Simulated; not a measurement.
# Pd2Pt: one candidate of a structure search, part 2 of 2

The task: take a trial cell of Pd2Pt to zero force and stress.

DFT PBE, scalar-relativistic, plane waves, PAW.

**4. Spin check on a coarse mesh**

Input file input.yaml:

```yaml
crystal:
  lattice:
    - [4.4982072993, 0.0, 0.0]
    - [-2.2491036497, 3.8955617927, 0.0]
    - [0.0, 0.0, 2.6809200717]
  atoms:
    - { symbol: Pd, position: [0.3333333333, 0.6666666667, 0.0], spin: 1.0 }
    - { symbol: Pd, position: [0.6666666667, 0.3333333333, 0.0], spin: 1.0 }
    - { symbol: Pt, position: [0.0, 0.0, 0.5] }
basis:
  ecutwfc: 420
kpoints:
  mp_grid: { grid: [6, 6, 6] }
hamiltonian:
  xc: pbe
scf:
  occupations: { method: gaussian, width: 0.1 }
  lower_state_search: "off"
output:
  forces: true
  stress: true
  eigenvalues: true
  populations: true
magnetization:
  spin_polarized: true
```

Command:

```
$ dft run input.yaml --threads 1 --pin off --max-ram 2560MiB --backend cpu --events-out ev --progress --plain --runs-dir out
```

Standard output, cut to the lines that bear on the results:

```text
[...]
SCF converged after 20 iterations
Magnetization: 0.4889 μB (27.2445 up, 26.7555 down)
Absolute magnetization: 0.5115 μB (∫|ρ↑−ρ↓|, with the PAW one-centre terms)
Spin contamination: 0.0013 ħ² per cell (⟨S²⟩ above its minimum at these occupations)
Per-site moments (μB) at R_I (Å): [(0.13326108285044583, 1.0712794929900789), (0.1332610828504458, 1.0712794929900789), (0.22299497552473002, 1.10587952957625)]
Free energy (F): -26468.395137 eV
[...]
E sigma→0 (E₀):  -26468.379645 eV
Entropy (-TS):   -0.030983 eV (-10.328 meV/atom)
Fermi energy:    19.521125 eV
[...]
--- Forces (eV/Å), atoms counted from 1 ---
  atom   1  Pd     0.00000000     0.00000000     0.00000000
  atom   2  Pd    -0.00000000    -0.00000000    -0.00000000
  atom   3  Pt     0.00000000     0.00000000     0.00000000
[...]
--- Stress (GPa, compression-positive) ---
        0.002517      -0.000000      -0.000000
       -0.000000       0.002517      -0.000000
       -0.000000      -0.000000       0.235698
  P = ⅓ Tr σ = 0.0802 GPa (0.802 kbar)
--- Band table (eV; the first three rows and the last of 56) ---
[...]
--- Löwdin populations: 3 sites ---
  site symbol       q [e]    m [muB]
     0     Pd     17.3013     0.1319
     1     Pd     17.3013     0.1319
     2     Pt     18.4733     0.2365
  spilling = 0.017114 (of n_electrons = 54.000000)
```

It took 5.3 s on 1 thread of Intel Xeon 6975P-C (Granite Rapids), shared host; peak memory 0.38 GiB.

Per atom:

| atom | moment in the atom's sphere (μB) | Löwdin electrons |
| --- | --- | --- |
| Pd1 | 0.13 | 17.30 |
| Pd2 | 0.13 | 17.30 |
| Pt3 | 0.22 | 18.47 |

The Löwdin counts miss 0.92 of the 54 electrons, which the atomic orbitals do not span, so they are no charges.

The same cell is solved with trial moments on Pd. The largest site moment that stays is 0.22 μB and the cell's total 0.49 μB. The workflow keeps spin only above 0.25 μB on a site, so the next run goes without spin, although a moment survived, so a magnetic state may lie a little lower.

**5. Final relaxation**

The end of the coarse run is made exact in the group found at a tolerance of 0.06 Å and reduced to its primitive cell.

Input file input.yaml:

```yaml
crystal:
  lattice:
    - [4.4982072993, 0.0, 0.0]
    - [-2.2491036497, 3.8955617927, 0.0]
    - [0.0, 0.0, 2.6809200717]
  atoms:
    - { symbol: Pd, position: [0.3333333333, 0.6666666667, 0.0] }
    - { symbol: Pd, position: [0.6666666667, 0.3333333333, 0.0] }
    - { symbol: Pt, position: [0.0, 0.0, 0.5] }
basis:
  ecutwfc: 420
kpoints:
  mp_grid: { grid: [12, 12, 18] }
hamiltonian:
  xc: pbe
scf:
  occupations: { method: gaussian, width: 0.1 }
output:
  forces: true
  stress: true
  eigenvalues: true
  write_density: true
  write_potential: true
  elf: true
  volumetric_format: npy
relax:
  adjacent_minimum: "off"
  f_tol: 0.01
  max_steps: 80
  cell: { stress_tol: 0.05 }
```

Command:

```
$ dft run input.yaml --threads 1 --pin off --max-ram 2560MiB --backend cpu --events-out ev --progress --plain --runs-dir out
```

Standard output, cut to the lines that bear on the results:

```text
Warning: RAYON_NUM_THREADS=1 ignored (pool sized by the plan → 1); use --threads N
[...]
[... 4 set-up lines as earlier in the session ...]
[...]
Crystal: 3 atoms, lattice volume = 46.978 Å³
Basis set: ecut = 420 eV, 927 PW (Γ), exchange–correlation on 64×64×36 points (8 copies of the dense FFT grid, shifted against one another)
Bands: 33, of which v1, the nominal top of the filled ones, is band 27 counted from 1 (26 counted from 0)
[... 1 set-up line as earlier in the session ...]
Space group: P6/mmm (ITA 191), of the structure as read, at distance tolerance 3.6e-5 Å
k-points: 190 of 2592
[...]
SCF iter   1: F=—  HF=-26468.376022 eV  |F-HF|=—  |Δ(HF+E_count)|=         —  Δρ=7.97e-3  dr2=1.16e-2  ethr=1.77e-3  ⟨swp⟩=5.2  Hψ=23848  notcnv=0  defer=39
[...]
  atom   3  Pt     0.00000000     0.00000000     0.00000000
[...]
--- Stress (GPa, compression-positive) ---
        0.024515      -0.000000      -0.000000
       -0.000000       0.024515      -0.000000
       -0.000000      -0.000000       0.033135
  P = ⅓ Tr σ = 0.0274 GPa (0.274 kbar)
--- Band table (eV; the first three rows and the last of 190) ---
[...]
--- Relaxed structure (3 steps of the walk, 3 accepted, 1 SCFs on fresh bases) ---
  F+E_penalty+E_count = -26468.37774671 eV   max|allowed force component| = 2.414e-17 eV/Å   (the final SCF, on the basis selected at the relaxed cell)
  cell:  # Å, volume = 47.0274 Å³
    - [4.513313635754028, 2.8964395699482004e-11, 4.401731791984461e-34]
    - [-2.256656817902098, 3.9086442637952135, -4.68133372156229e-35]
    - [3.5773921575217263e-34, 2.6234209155159326e-34, 2.66580824475788]
  atoms:
    - { symbol: Pd, position: [0.3333333333333333, 0.6666666666666666, 2.718883690681415e-35] }
    - { symbol: Pd, position: [0.6666666666666666, 0.33333333333333337, -2.1077584574548577e-35] }
    - { symbol: Pt, position: [3.3438110070376443e-35, -1.7166347543423445e-37, 0.5] }
```

Wall time 30 s (1 thread of Intel Xeon 6975P-C (Granite Rapids), shared host); peak memory 0.53 GiB.

The steps of the relaxation:

| step | energy from step 1 (eV/cell) | largest force component (eV/Å) | pressure (GPa) | volume (Å³) |
| --- | --- | --- | --- | --- |
| 1 | 0.0000 | 0.0000 | 0.17 | 46.98 |
| 2 | -0.0020 | 0.0000 | -0.15 | 47.08 |
| 3 | -0.0023 | 0.0000 | 0.03 | 47.03 |
| 4 | -0.0023 | 0.0000 | 0.03 | 47.03 |

Step 1 is the start. Step 4 repeats the geometry before it on a plane-wave basis chosen anew for that cell, so its energy need not be comparable with the rows above.

|  | before | after | change |
| --- | --- | --- | --- |
| a (Å) | 4.498 | 4.513 | +0.3 % |
| b (Å) | 4.498 | 4.513 | +0.3 % |
| c (Å) | 2.681 | 2.666 | -0.6 % |
| volume (Å³/atom) | 15.66 | 15.68 | +0.1 % |
| shortest distance (Å) | 2.597 | 2.606 | +0.3 % |
| space group (0.01 Å) | P6/mmm | P6/mmm | same |

Forces and stress were held to the start's 24 operations: a distortion of lower symmetry was not tested.

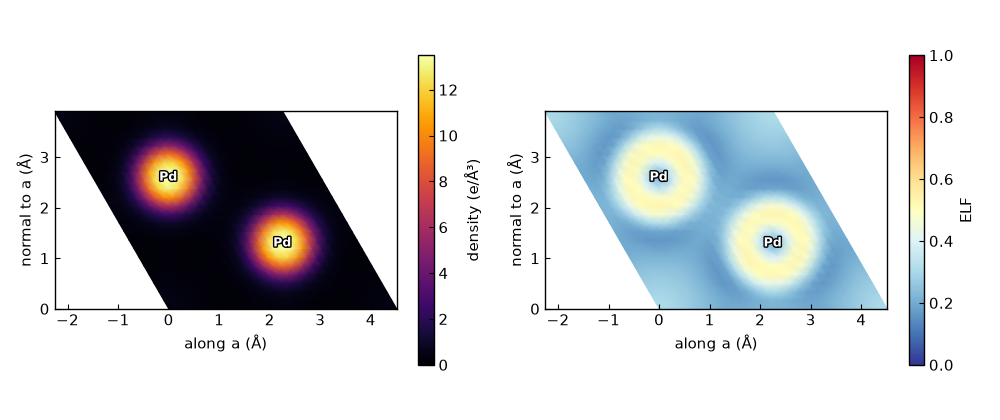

Density (left) and ELF (right) in a lattice plane of the grid's cell (edges 4.51 and 4.51 Å, at 0.000 of the third edge), which holds Pd. Only atoms in the plane are labelled. Both are smooth fields of the valence electrons: close to the nuclei they are not physical.

**6. Outcome**

The summary covers parts 1 to 2. Changes of volume or cell count from the first structure of part 1.

| quantity | value |
| --- | --- |
| symmetry at the end (tolerance 0.05 Å) | space group P6/mmm (No. 191) |
| conventional cell | a = 4.513 Å, b = 4.513 Å, c = 2.666 Å, α = 90.00°, β = 90.00°, γ = 120.00° |
| volume | 15.68 Å³/atom |
| energy over the elements | +0.12 eV/atom |
| gap on the mesh | none (metal) |

In words: The space group P6/mmm (No. 191) is kept, and the volume per atom shrinks by 10.2 % from the first guess. With a positive formation energy it can't be a ground state. No finished test with a distortion of lower symmetry is shown, so the end may be a saddle point. The runs treat Pt without spin-orbit coupling. Other magnetic orders were not searched.
